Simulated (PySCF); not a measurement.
C4H8OSi2 (SMILES O[SiH]1C=C[SiH2]C=C1)

```xyz
15

O    -2.5082    1.5270    0.0605
Si   -1.0632    0.9363    0.5453
C    -1.0767   -0.9443    0.6694
C    -0.0148   -1.7116    0.4328
Si    1.6614   -1.0424   -0.0975
C     1.3949    0.6527   -0.8686
C     0.3291    1.4143   -0.6315
H    -2.8935    1.2875   -0.7780
H    -0.9399    1.5840    1.8503
H    -2.0116   -1.4132    0.9665
H    -0.1056   -2.7888    0.5379
H     2.5572   -0.9367    1.0651
H     2.2572   -1.9465   -1.0951
H     2.1587    1.0101   -1.5533
H     0.2505    2.3795   -1.1257
```

Geometry: GFN2-xTB.

These are results of PySCF 2.14.0, PBE0/pcSseg-1, SCF density, gas phase, non-relativistic, not measurements.

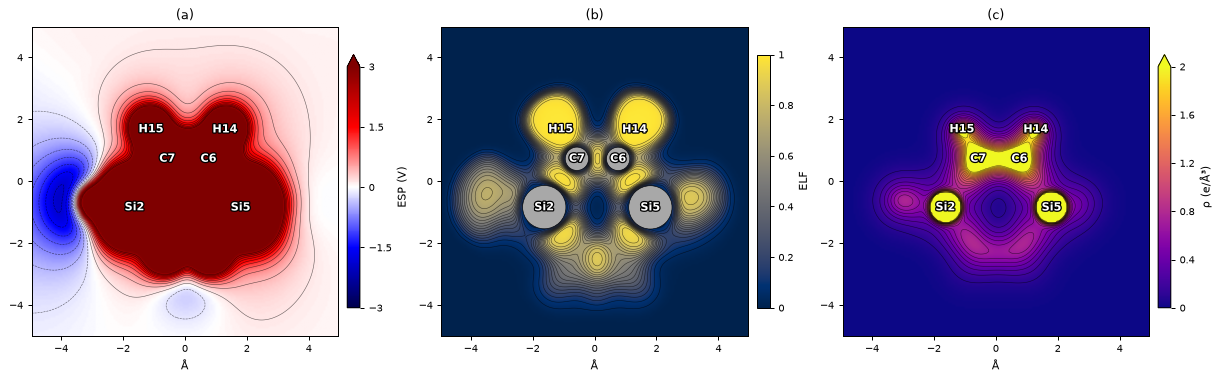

Figure 1. (a) electrostatic potential; (b) electron localisation function; (c) electron density on the plane of atoms C6, C7 and H15. Grey discs cover the atomic cores in the ELF map.

**What does the map show?**

Atoms in the plane: Si, C and H. C–C (1.33 Å): ρ is about 2.3 e/Å³ halfway; the ELF peaks at about 0.90 between the atoms; a multiple bond. C–Si (1.88 Å): ρ at the midpoint is about 0.94 e/Å³; the ELF peaks at about 0.95 between the atoms; a covalent bond. C–H (1.09 Å): the density is about 2 e/Å³ at the midpoint; the ELF climbs to about 1 towards the hydrogen, as it does in any bond to H: a covalent bond by its length. In this plane, outside the dense part of the molecule, the potential is most negative (−1.9 V) near O1, which lies off the plane.

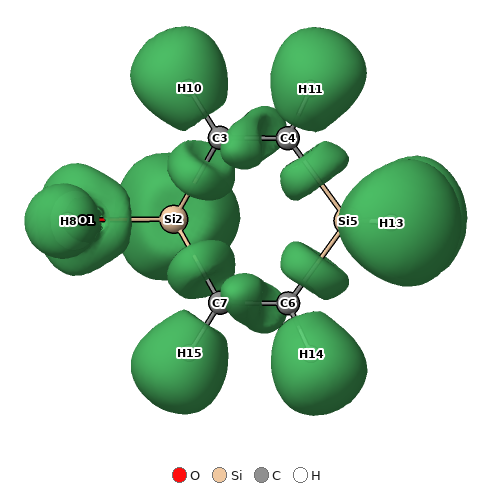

Figure 2. Isosurface of the ELF at 0.75 (green), seen at a tilt. Core shells and regions of very low density are left out.

**Where are the electrons localised?**

The ELF exceeds this value in two regions between bonded C–C atoms (shared pairs), four regions between bonded C–Si atoms (shared pairs), seven regions around hydrogen nuclei and one joined region spread over several atoms (H, O), in which their bonds and any lone pairs are merged. Profiles from the grid: Si–O (1.63 Å): the ELF peaks at about 0.85 between the atoms: a shared but strongly polarised pair.

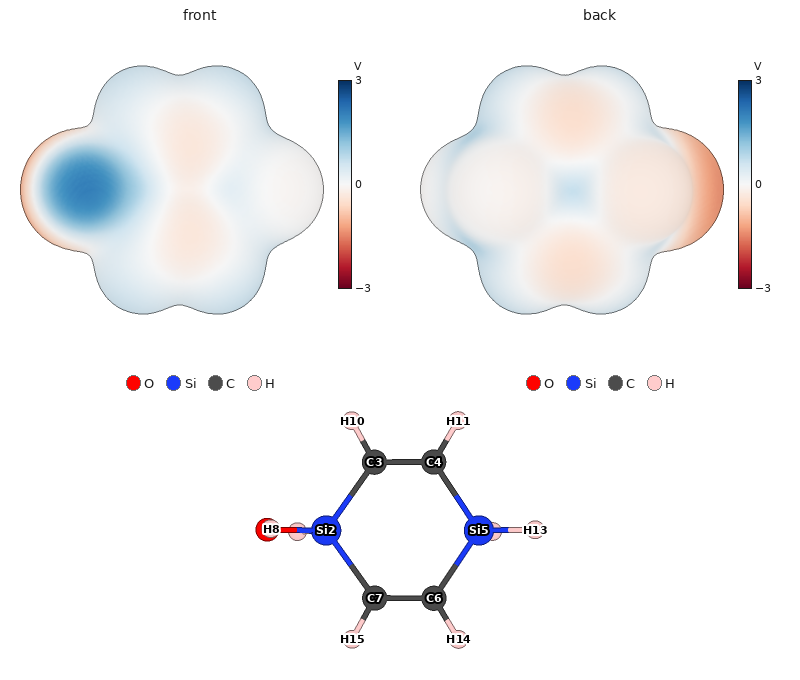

Figure 3. The electrostatic potential painted on the density surface at 0.001 e/bohr³, seen from the front and from behind; the colour scale runs from red (negative) to blue (positive). The bare structure is drawn below in the same view.

**Describe the electrostatic potential map.**

The most negative region (about −1.3 V) lies over O1, the most positive (about +2.0 V) over H8. O1 is a likely acceptor of a hydrogen bond.

Time and hardware: the PBE0/pcSseg-1 NMR shielding run behind this (15 atoms in its input) needed 37 s of wall time on one thread of Intel Xeon at 2.6 GHz, with a peak memory of 0.79 GiB. The host was shared with other jobs, which can slow a run.
